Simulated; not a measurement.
# How strongly the parts of Be(0001) slab with OCH3 (125 atoms) bind, part 2 of 3

Aim: the interaction energy between the two parts of Be(0001) slab with OCH3 (125 atoms) and its distance dependence.

Kohn-Sham DFT, PBEsol, PAW (set soft_2), plane waves.

The cell: 120 Be, 1 O, 1 C and 3 H. 40 of the 125 atoms are held fixed where they were built.

So far. Step 2 (Single point at the start): The r.m.s. force at the start is 0.45 eV/Å. Step 3 (Relaxation): The relaxation converged after 6 steps, 1.71 eV below its start, with a largest force component of 0.035 eV/Å on the free atoms.

## 4. Single point at the relaxed geometry

One more single point at the end of the walk gives the fuller output and checks the residual forces.

Contents of input.yaml:

```yaml
crystal:
  lattice:
    - [9.144, 0.0, 0.0]
    - [5.715, 9.89867, 0.0]
    - [0.0, 0.0, 23.679]
  atoms:
    - { symbol: Be, position: [0.00103, 0.99487, 0.25477] }
    - { symbol: Be, position: [0.91675, 0.13954, 0.3293] }
    - { symbol: Be, position: [0.00072, 0.00139, 0.40468] }
    - { symbol: Be, position: [0.9172, 0.13499, 0.48133] }
    - { symbol: Be, position: [0.00092, 0.00173, 0.55661] }
    - { symbol: Be, position: [0.91774, 0.13497, 0.63379] }
    [... 113 atom lines left out ...]
    - { symbol: Be, position: [0.66751, 0.93333, 0.63316] }
    - { symbol: O, position: [0.25065, 0.40182, 0.6732] }
    - { symbol: C, position: [0.24961, 0.4022, 0.73452] }
    - { symbol: H, position: [0.31228, 0.45744, 0.7491] }
    - { symbol: H, position: [0.11742, 0.45267, 0.74859] }
    - { symbol: H, position: [0.31823, 0.29675, 0.74901] }
kpoints:
  mp_grid: { grid: [3, 2, 1] }
hamiltonian:
  xc: pbesol
scf:
  occupations: { method: methfessel_paxton, width: 0.15 }
output:
  forces: true
  populations: true
  dos:
    method: { smearing: { sigma: 0.15 } }
    de: 0.1
    projected:
      site_lists:
        Be: [Be]
        C: [C]
        H: [H]
        O: [O]
        OCH3_adsorbates: [120, 121, 122, 123, 124]
  eigenvalues: true
  write_density: true
  write_potential: true
  volumetric_format: npy
  elf: true
```

Started as:

```sh
$ dft run input.yaml --threads 4 --pin off --max-ram 15872MiB --backend cpu --events-out ev --progress --plain --runs-dir out
```

Numbers of over 12 decimals in the logs are rounded to 6 here.

The log of the run:

```text
[...]
Crystal: 125 atoms, lattice volume = 2143.268 Å³
Basis set: ecut = 420 eV, 41917 PW (Γ), exchange–correlation on 128×160×320 points (8 copies of the dense FFT grid, shifted against one another)
Bands: 252, of which v1, the nominal top of the filled ones, is band 127 counted from 1 (126 counted from 0)
Symmetry: 1 space group operations
[...]
k-points: 4 of 6 (time reversal used)
[...]
SCF iter   1: F=—  HF=-11675.096892 eV  |F-HF|=—  |Δ(HF+E_count)|=         —  Δρ=3.09e-3  dr2=3.04e0  ethr=1.77e-3  ⟨swp⟩=11.0  Hψ=8437  notcnv=0  defer=226
[...]
SCF iter   9: F=-11674.986349 eV  HF=-11674.986349 eV  |F-HF|=2.11e-8  |Δ(HF+E_count)|=   1.47e-7  S|Δr|=    0.00e0  Δρ=5.45e-7  dr2=8.74e-9  ethr=3.95e-11  ⟨swp⟩=38.2  Hψ=12186  notcnv=0
SCF 1 converged in 9 iterations: F = -11674.986349 eV  dr2 = 8.74e-9
[...]
WARN: The output density's exchange-correlation potential varies sharply where the density is thin. Do not read a vacuum level from v_tot or v_xc, or from such a field of the output density. On a cell that repeats whose density bears no net charge and no dipole along the vacuum's axis use v_es (v_loc + v_h of the components); [...]
SCF converged after 9 iterations
[...]
Free energy (F): -11674.986349 eV
[...]
Internal energy: -11674.990079 eV  (E = F + TS)
E sigma→0 (E₀):  -11674.987282 eV
Entropy (-TS):   0.003730 eV (0.030 meV/atom)
Fermi energy:    0.770840 eV
[...]
--- Forces (eV/Å), atoms counted from 1 ---
  atom   1  Be     0.23599425     0.43142669    -0.18686914
  atom   2  Be    -0.22354109    -0.39616470     0.01381607
  atom   3  Be     0.00074547    -0.00008877     0.00028218
  atom   4  Be    -0.00030382     0.00021848    -0.00299804
  atom   5  Be     0.00348148    -0.00302523    -0.00580966
  atom   6  Be    -0.00185632    -0.00094933    -0.00185100
  atom   7  Be    -0.21903289    -0.09621385     0.21259656
  atom   8  Be     0.15114109     0.21124737    -0.23239836
  atom   9  Be     0.00151188     0.00079956     0.00265729
  atom  10  Be     0.00100045    -0.00032425    -0.00081982
  atom  11  Be     0.00202769     0.00071507     0.00237919
  atom  12  Be    -0.00685007     0.00004136     0.00538465
  atom  13  Be     0.07735696    -0.36711818    -0.01705750
  atom  14  Be     0.11714816     0.00458964    -0.05029407
[...]
atom 124  H     -0.01827161     0.01260938    -0.00129423
  atom 125  H     -0.00150023    -0.02108828    -0.00709602
  max |Σ_I F_I| component: 9.33e-5 eV/Å
--- Band table (eV) ---
[...]
--- Löwdin populations: 125 sites ---
  site symbol       q [e]
     0     Be      1.2441
     1     Be      1.3178
     2     Be      1.2953
[...]
124      H      0.7787
  spilling = 0.338848 (of n_electrons = 253.000000)
```

Run time: 3.4 min. Hardware: 4 threads of Arm Neoverse V1, shared host; peak memory 7.6 GiB; 12 min of CPU time.

The program notes that the exchange-correlation potential is rough where the density is thin.

The longest force on a free atom is 0.039 eV/Å; the force values below include the held atoms.

Numbers from this run:

```
free energy                             : -11674.9863 eV
free energy per atom                    : -93.3999 eV/atom
SCF cycles                              : 9
r.m.s. force component                  : 0.1102 eV/Å
longest force                           : 0.5636 eV/Å
Fermi energy                            : 0.7708 eV
levels partly filled by over 2 per cent : 11
spilling of the projection              : 0.3388
```

Neighbours are counted within 2.73 Å (Be-Be), 2.08 Å (Be-O), 1.34 Å (H-C), 1.73 Å (C-O), the cutoffs taken from the relaxation.

Length of the force by element and coordination:

```csv
element,coordination,atoms,mean length of the force (eV/Å),spread,least,most
Be,all,120,0.106,0.163,8.0e-4,0.564
Be,9,37,0.169,0.176,0.0015,0.526
Be,10,3,0.0082,0.0026,0.0059,0.0118
Be,12,80,0.0811,0.151,8.0e-4,0.564
C,all,1,0.0322,0,0.0322,0.0322
H,all,3,0.0232,0.0013,0.0222,0.0251
O,all,1,0.0387,0,0.0387,0.0387
```

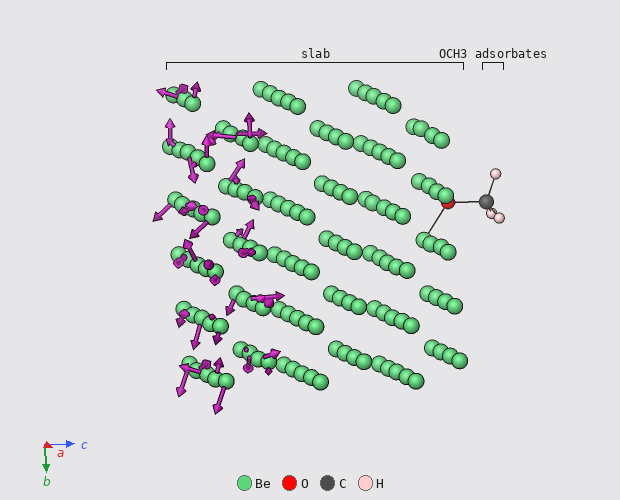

Forces as arrows; the longest in the cell is 0.564 eV/Å. Some periodic images of atoms are drawn too.

By region:

| region | atoms | mean length of the force (eV/Å) |
| --- | --- | --- |
| slab | 120 | 0.106 |
| OCH3 adsorbates | 5 | 0.028 |

Density of states as counts of states in windows of 1 eV (from the Fermi level), total and the larger projections:

| from (eV) | to (eV) | total | Be s |
| --- | --- | --- | --- |
| -14 | -13 | 2.0 | 0.1 |
| -13 | -11 | 0.0 | 0.0 |
| -11 | -10 | 2.7 | 2.6 |
| -10 | -9 | 9.7 | 9.0 |
| -9 | -8 | 18.2 | 13.2 |
| -8 | -7 | 16.9 | 15.6 |
| -7 | -6 | 21.2 | 19.1 |
| -6 | -5 | 25.7 | 20.0 |
| -5 | -4 | 29.7 | 20.6 |
| -4 | -3 | 27.9 | 16.1 |
| -3 | -2 | 31.9 | 14.6 |
| -2 | -1 | 36.4 | 14.0 |
| -1 | 0 | 28.8 | 8.6 |
| 0 | 1 | 16.1 | 3.1 |
| 1 | 2 | 11.2 | 1.4 |
| 2 | 3 | 36.1 | 13.2 |
| 3 | 4 | 43.0 | 10.3 |
| 4 | 5 | 37.1 | 7.9 |

Between -23 and -14 eV lie 2 more states.

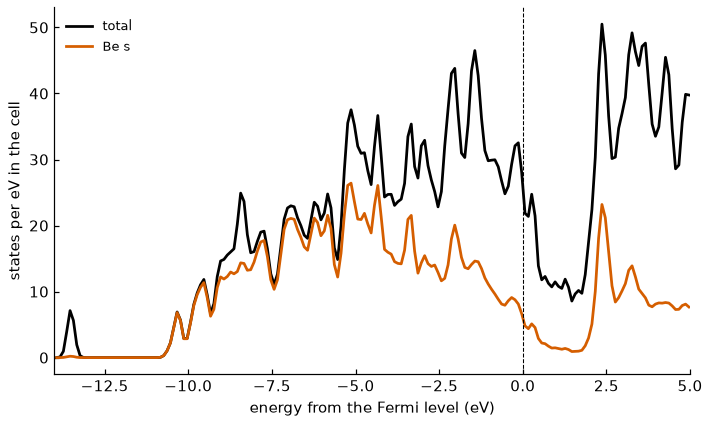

Total and projected density of states, with the broadening of the input.

The levels nearest the highest filled one (over half full), pooled over k-points and spins:

```csv
level less the highest filled one (eV),occupation
-0.0875,1.92
-0.0607,1.76
-0.045,1.64
-0.0415,1.61
-0.0036,1.23
0,1.19
0.0323,0.826
0.0327,0.822
0.105,0.168
0.123,0.075
0.165,-0.048
0.181,-0.065
```

Planar average of the electrostatic potential energy along the normal, with the Fermi level as zero, after a running mean with a triangular window 4 Å wide at its base:

| height (Å) | potential energy (eV) |
| --- | --- |
| 0.0 | 5.07 |
| 0.9 | 5.13 |
| 1.9 | 5.20 |
| 2.8 | 5.19 |
| 3.7 | 4.57 |
| 4.7 | 0.89 |
| 5.6 | -3.36 |
| 6.7 | -6.08 |
| 7.5 | -6.58 |
| 8.4 | -6.62 |
| 9.5 | -6.90 |
| 10.4 | -6.77 |
| 11.2 | -6.93 |
| 12.3 | -6.65 |
| 13.2 | -6.67 |
| 14.1 | -6.29 |
| 15.1 | -4.75 |
| 16.0 | -1.03 |
| 16.9 | 2.49 |
| 17.9 | 4.04 |
| 18.8 | 4.45 |
| 19.8 | 4.76 |
| 20.7 | 4.85 |
| 21.6 | 4.91 |
| 22.6 | 4.99 |
| 23.5 | 5.06 |

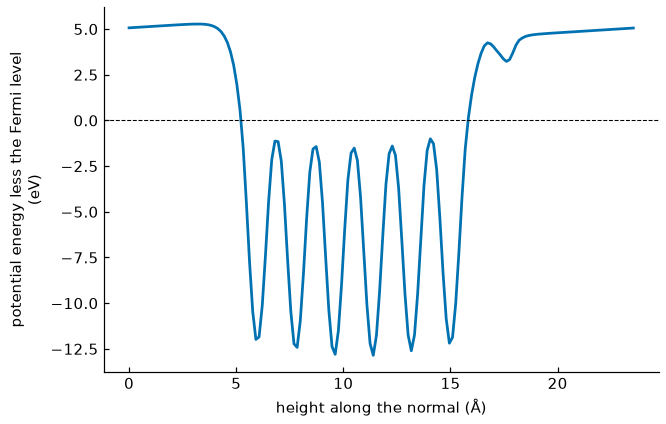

Planar average of the electrostatic potential energy; the dashed line is the Fermi level.

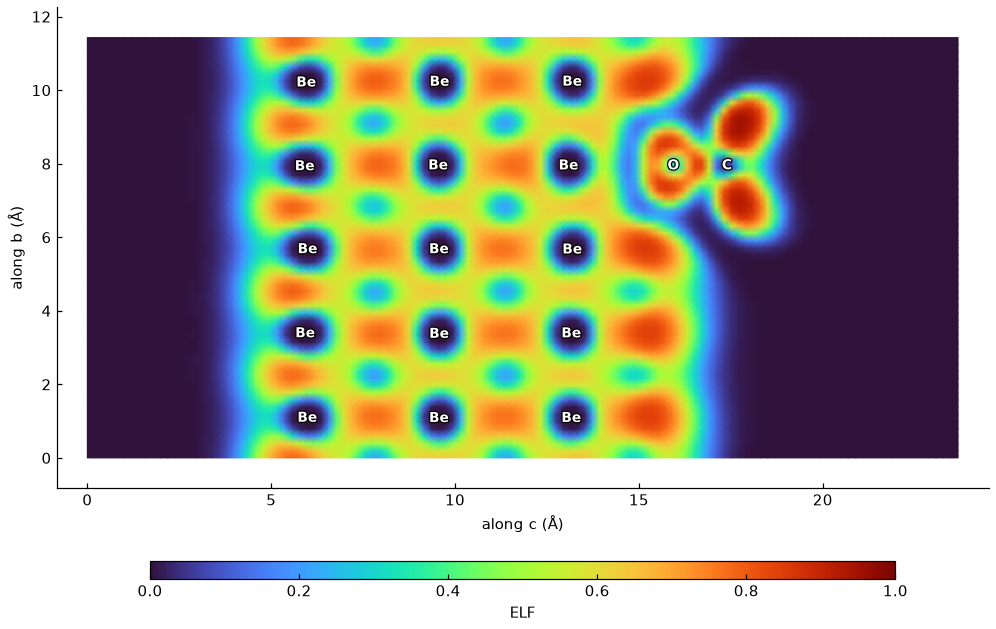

ELF in the cb plane at fractional x = 0.246, with atoms of Be and O and C within 0.2 Å of it. It is the smooth field of the valence electrons, not physical close to the nuclei. The map starts off the cell's origin, so that atoms lie inside it.

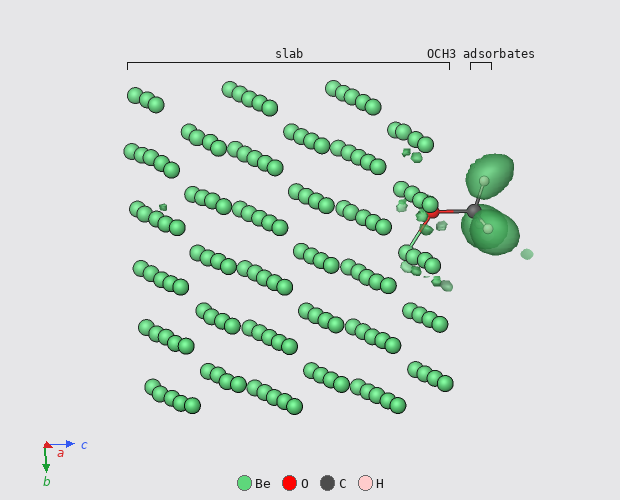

Surface of ELF = 0.85.

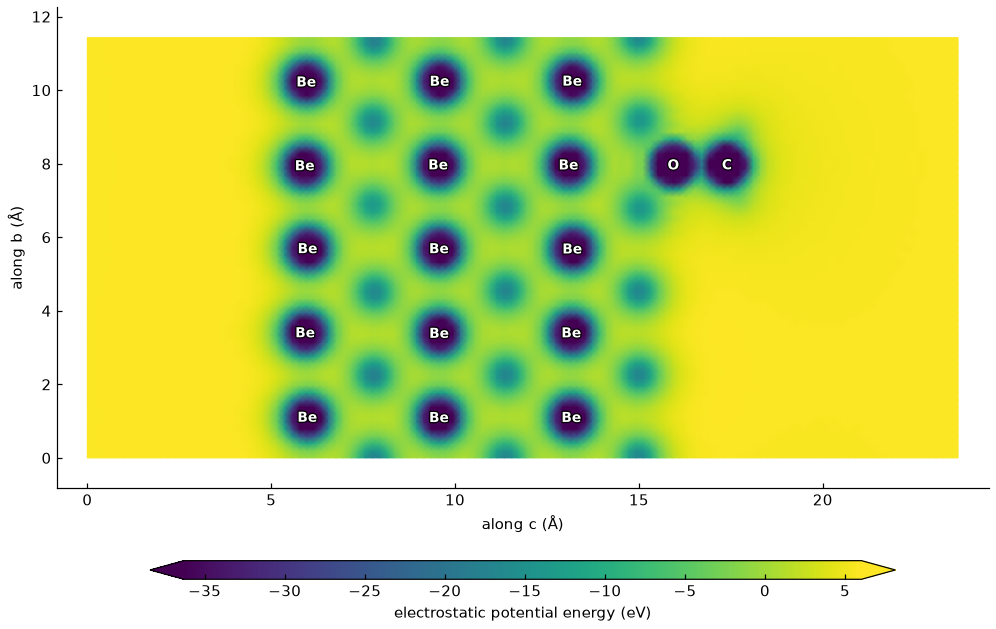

Electrostatic potential energy in the cb plane at fractional x = 0.246, with atoms of Be and O and C within 0.2 Å of it. With pseudopotentials it is smooth inside the atoms' cores, unlike the true potential. The map starts off the cell's origin, so that atoms lie inside it.

11 levels are partly filled, by over 2 % (on the run's k-points): no clear gap opens at this level. Levels of broken or missing bonds inside a gap of the host would look the same. The potential slopes across the vacuum by 0.073 eV/Å: the slab bears a dipole, and with periodic images along the normal there is no flat vacuum level to read.

## 5. The lower part alone

The lower part (slab) is solved alone, atoms held, in the same cell.

Contents of input.yaml:

```yaml
crystal:
  lattice:
    - [9.144, 0.0, 0.0]
    - [5.715, 9.89867, 0.0]
    - [0.0, 0.0, 23.679]
  atoms:
    - { symbol: Be, position: [0.00103, 0.99487, 0.25477] }
    - { symbol: Be, position: [0.91675, 0.13954, 0.3293] }
    - { symbol: Be, position: [0.00072, 0.00139, 0.40468] }
    - { symbol: Be, position: [0.9172, 0.13499, 0.48133] }
    - { symbol: Be, position: [0.00092, 0.00173, 0.55661] }
    - { symbol: Be, position: [0.91774, 0.13497, 0.63379] }
    [... 108 atom lines left out ...]
    - { symbol: Be, position: [0.7498, 0.80181, 0.25142] }
    - { symbol: Be, position: [0.66297, 0.93729, 0.32754] }
    - { symbol: Be, position: [0.74854, 0.80227, 0.40415] }
    - { symbol: Be, position: [0.66692, 0.93489, 0.48038] }
    - { symbol: Be, position: [0.75266, 0.79944, 0.55619] }
    - { symbol: Be, position: [0.66751, 0.93333, 0.63316] }
kpoints:
  mp_grid: { grid: [3, 2, 1] }
hamiltonian:
  xc: pbesol
scf:
  occupations: { method: methfessel_paxton, width: 0.15 }
output:
  forces: true
  eigenvalues: true
  write_density: true
  write_potential: true
  volumetric_format: npy
```

The log of the run:

```text
[...]
Crystal: 120 atoms, lattice volume = 2143.268 Å³
Basis set: ecut = 420 eV, 41917 PW (Γ), exchange–correlation on 128×160×320 points (8 copies of the dense FFT grid, shifted against one another)
Bands: 240, of which v1, the nominal top of the filled ones, is band 120 counted from 1 (119 counted from 0)
Symmetry: 1 space group operations
[...]
k-points: 4 of 6 (time reversal used)
[...]
SCF iter   1: F=—  HF=-10818.512607 eV  |F-HF|=—  |Δ(HF+E_count)|=         —  Δρ=1.98e-3  dr2=2.66e-1  ethr=1.77e-3  ⟨swp⟩=11.2  Hψ=8101  notcnv=0  defer=198
[...]
SCF iter   7: F=—  HF=-10818.506971 eV  |F-HF|=—  |Δ(HF+E_count)|=   8.84e-7  S|Δr|=    0.00e0  Δρ=2.02e-6  dr2=4.11e-7  ethr=6.17e-10  ⟨swp⟩=2.8  Hψ=1203  notcnv=0  defer=221
SCF iter   8: F=-10818.506971 eV  HF=-10818.506971 eV  |F-HF|=2.26e-8  |Δ(HF+E_count)|=   6.63e-8  S|Δr|=    0.00e0  Δρ=6.81e-7  dr2=4.91e-8  ethr=4.17e-11  ⟨swp⟩=39.0  Hψ=11858  notcnv=0
SCF 1 converged in 8 iterations: F = -10818.506971 eV  dr2 = 4.91e-8
[...]
WARN: The input density's exchange-correlation potential varies sharply where the density is thin. Do not read a vacuum level from v_tot or v_xc, or from such a field of the output density. On a cell that repeats whose density bears no net charge and no dipole along the vacuum's axis use v_es (v_loc + v_h of the components); [...]
SCF converged after 8 iterations
[...]
Free energy (F): -10818.506971 eV
[...]
Internal energy: -10818.494036 eV  (E = F + TS)
E sigma→0 (E₀):  -10818.503738 eV
Entropy (-TS):   -0.012935 eV (-0.108 meV/atom)
Fermi energy:    0.450187 eV
Step filling:    the computed levels leave a gap of 0.0043 eV = 0.0 smearing widths at the electron count; against every level under it full and every level over it empty, smearing changes F+E_penalty+E_count by -22.701 meV and its σ→0 estimate by -19.467 meV
[...]
Σ components = -10818.506971   (vs F -10818.506971, Δ=0.00e0)
--- Forces (eV/Å), atoms counted from 1 ---
  atom   1  Be     0.22095262     0.43072578    -0.23090333
  atom   2  Be    -0.22783917    -0.38218153    -0.00945184
  atom   3  Be    -0.02123970     0.01388511     0.00379443
  atom   4  Be    -0.02206255     0.00725416    -0.09211537
[...]
atom 120  Be    -0.00388629    -0.03688359    -0.03541629
  max |Σ_I F_I| component: 2.55e-5 eV/Å
--- Band table (eV) ---
[...]
```

Wall time 3 min (4 threads); peak memory 7.1 GiB; 11 min of CPU time.

## 6. The upper part alone

The upper part (OCH3 adsorbates) is solved alone in the same way, with spin, in case cut bonds leave unpaired electrons.

input.yaml, the sections that differ from step 5:

```yaml
crystal:
  lattice:
    - [9.144, 0.0, 0.0]
    - [5.715, 9.89867, 0.0]
    - [0.0, 0.0, 23.679]
  atoms:
    - { symbol: O, position: [0.25065, 0.40182, 0.6732], spin: 1.0 }
    - { symbol: C, position: [0.24961, 0.4022, 0.73452], spin: 1.0 }
    - { symbol: H, position: [0.31228, 0.45744, 0.7491] }
    - { symbol: H, position: [0.11742, 0.45267, 0.74859] }
    - { symbol: H, position: [0.31823, 0.29675, 0.74901] }
magnetization:
  spin_polarized: true
scf:
  occupations: { method: methfessel_paxton, width: 0.15 }
  lower_state_search: "off"
# kpoints, hamiltonian, output: as in step 5
```

The log of the run:

```text
[...]
Crystal: 5 atoms, lattice volume = 2143.268 Å³
Basis set: ecut = 420 eV, 41917 PW (Γ), exchange–correlation on 128×160×320 points (8 copies of the dense FFT grid, shifted against one another)
Bands: 13, of which v1, the nominal top of the filled ones, is band 7 counted from 1 (6 counted from 0)
Symmetry: 1 space group operations
[...]
k-points: 4 of 6 (time reversal used)
[...]
Starting moments: Σ|m| = 2 μB on 2 of 5 sites
[...]
SCF iter   1: F=—  HF=-853.138423 eV  |F-HF|=—  |Δ(HF+E_count)|=         —  Δρ=1.03e-2 (↑7.35e-3 ↓1.03e-2)  dr2=5.19e0  dr2_m=3.94e-1  M=1.000 μB ∫|m|=1.034 μB  β_m=0.30  ethr=3.10e-3  ⟨swp⟩=10.2  Hψ=954  notcnv=0
[...]
SCF iter   7: F=—  HF=-851.610004 eV  |F-HF|=—  |Δ(HF+E_count)|=   6.64e-3  S|Δr|=    0.00e0  Δρ=7.05e-4 (↑6.86e-4 ↓7.05e-4)  dr2=3.77e-5  dr2_m=9.48e-3  M=1.000 μB ∫|m|=1.029 μB  β_m=0.30  ethr=1.68e-6  ⟨swp⟩=2.5  Hψ=170  notcnv=0  defer=10
[...]
spin-set hold released at iteration 7 (site moments contracting): the magnetisation degrees of freedom join the quasi-Newton model from the next iteration; the mixer history was flushed
SCF iter   8: F=—  HF=-851.613743 eV  |F-HF|=—  |Δ(HF+E_count)|=   3.74e-3  S|Δr|=    0.00e0  Δρ=5.33e-4 (↑5.18e-4 ↓5.33e-4)  dr2=4.14e-5  dr2_m=5.40e-3  M=1.000 μB ∫|m|=1.032 μB  β_m=0.65  ethr=2.90e-7  ⟨swp⟩=4.0  Hψ=231  notcnv=0  defer=10
[...]
SCF iter  15: F=-851.618804 eV  HF=-851.618804 eV  |F-HF|=7.02e-10  |Δ(HF+E_count)|=   4.56e-7  S|Δr|=    0.00e0  Δρ=1.63e-6 (↑2.78e-7 ↓1.63e-6)  dr2=1.82e-8  dr2_m=1.32e-8  M=1.000 μB ∫|m|=1.046 μB  ethr=7.69e-10  ⟨swp⟩=21.2  Hψ=1320  notcnv=0
smearing (spin ↓): bands 5 to 6 share 1.000 electrons (bands counted from 0; each is filled to between 0.4955 and 0.5044 of a full level; at each k-point the levels lie within 1.5e-3 eV, against a smearing width of 0.1500 eV). The entropy term TS of this state is 0.0423 eV
SCF 1 converged in 15 iterations: F = -851.618804 eV  dr2 = 1.82e-8
[...]
this state was not tested for a lower state beside it, because cold or Methfessel-Paxton smearing, or corrected tetrahedra, fill the levels in a way that the test cannot read (fill_not_monotonic; see scf.lower_state_search)
SCF converged after 15 iterations
Magnetization: 1.0000 μB (7.0000 up, 6.0000 down)
Absolute magnetization: 1.0467 μB (∫|ρ↑−ρ↓|, with the PAW one-centre terms)
[...]
Per-site moments (μB) at R_I (Å): [(0.567621, 0.598958), (0.00119677, 0.453291), (0.020414, 0.453386), (0.020143, 0.453291), (0.020279, 0.453354)]
Free energy (F): -851.618804 eV
[...]
Internal energy: -851.576493 eV  (E = F + TS)
E sigma→0 (E₀):  -851.608226 eV
Entropy (-TS):   -0.042311 eV (-8.462 meV/atom)
Fermi energy:    -5.725428 eV
[...]
--- Forces (eV/Å), atoms counted from 1 ---
  atom   1  O     -0.00290126     0.00769848     2.46826547
  atom   2  C      0.00518732    -0.01006250    -3.10183862
  atom   3  H      0.16837987     0.10196440     0.20450819
  atom   4  H     -0.17776916     0.09769917     0.21665713
  atom   5  H      0.00714181    -0.19728693     0.21249902
  max |Σ_I F_I| component: 9.12e-5 eV/Å
--- Band table (eV; the first three rows and the last of 8) ---
  k-point 0 ↑: bands = [... 3 lower, -11.2543, -10.1464, -7.1153, -7.1015, -0.6185, 0.0323, 0.2139, 0.6874, ... 2 higher]
[...]
```

Elapsed: 15 s, on 4 threads; peak memory 2.1 GiB.

The program notes that the stability of the SCF solution was not settled. Further notices: open shared shell at semilocal close.

The whole (-11674.986 eV) less the lower (-10818.507 eV) and the upper part (-851.619 eV) leaves -4.861 eV.

[end of part 2 of 3]

[Logs are printed without paths, hosts, clocks, repeated set-up lines and the standing remarks that a program may print on its own settings, such as how far it seeks lower states.]

[Hosts, paths, dates, database ids (printed as entryN), source tags and the programs' standing remarks are cut or masked in the printed files.]
